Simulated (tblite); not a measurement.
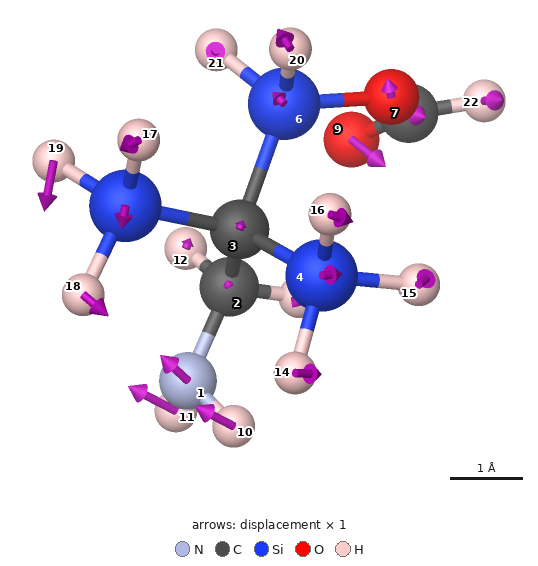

This is a relaxation of C3H13NO2Si3. The starting structure is drawn; purple arrows show the displacements, at their true length. The two geometries are superimposed by the best rigid fit.

The picture is a ball-and-stick view, seen from a free direction.

The calculation used GFN2-xTB geometry optimisation, gas phase in tblite. 

Question: Describe the change and its energy.

Answer: An H atom moves most after the best rigid fit: 0.85 Å. Largest moves by element: H 0.85 Å, O 0.75 Å, N 0.60 Å, C 0.45 Å, Si 0.39 Å. Among the contacts that change: N–Si 3.332 → 2.518 Å, C–Si 1.846 → 1.905 Å, C–O 1.345 → 1.300 Å, C–Si 1.884 → 1.921 Å. Among the angles between lasting bonds that change: C–C–Si 115.6° → 101.1°, O–Si–H 106.0° → 95.5°, Si–C–Si 101.3° → 110.8°. Among other motions, groups turn about C–C by about 20°. After 189 geometry steps the energy has fallen by 13.9 kcal/mol. The run took 7.9 s on 1 thread of Intel(R) Xeon(R) Processor @ 2.50GHz, on a shared host.
